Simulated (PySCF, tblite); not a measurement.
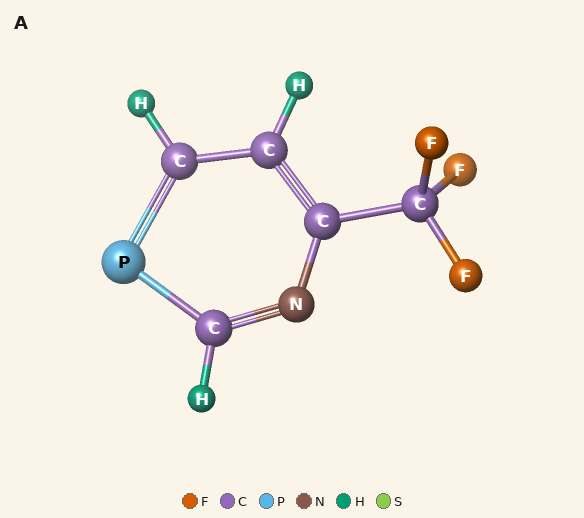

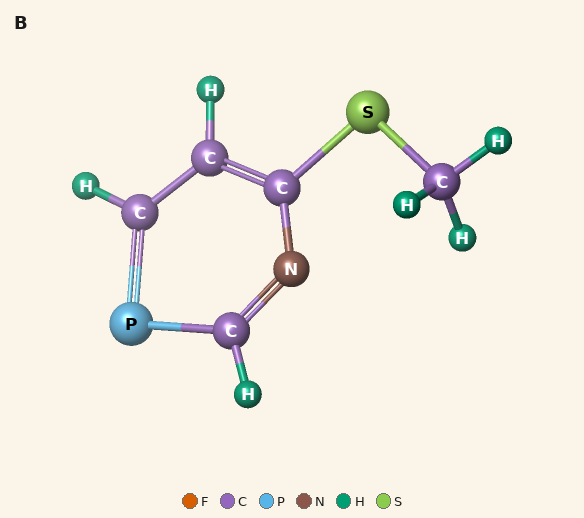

Two related species, optimised with GFN2-xTB; properties computed with PySCF 2.14.0. Both: charge 0, singlet.

Identify both.

A is C5H3F3NP (FC(F)(F)c1ccpcn1), B is C5H6NPS (CSc1ccpcn1).

Compare them. With PBE0/pcSseg-1: dipole moment (D), HOMO–LUMO gap (eV), HOMO energy (Kohn–Sham orbital) (eV), shielding of P (ppm), Hirshfeld charge of P (e), IAO charge of P (e). With GFN2-xTB: mean P–C length (Å).

| quantity | A | B |
| --- | --- | --- |
| dipole moment (D) | 2.98 | 0.81 |
| HOMO–LUMO gap (eV) | 5.17 | 4.70 |
| HOMO energy (Kohn–Sham orbital) (eV) | −7.75 | −6.43 |
| shielding of P (ppm) | 80.2 | 145.5 |
| Hirshfeld charge of P (e) | 0.12 | 0.07 |
| IAO charge of P (e) | 0.37 | 0.30 |
| mean P–C length (Å) | 1.746 | 1.745 |

Each is one conformer, and GFN2-xTB frequency runs at these geometries show minima.

The geometry is semi-empirical. Around P such bond lengths and angles can be off by a tenth of an ångström or more and by several degrees, and values that hang on the shape move with them.

Cost: of two of the runs behind this (PBE0/pcSseg-1 NMR shielding; inputs of 13 to 14 atoms), the shorter took 28 s of wall time and the longer 34 s, on one thread (processor not recorded).
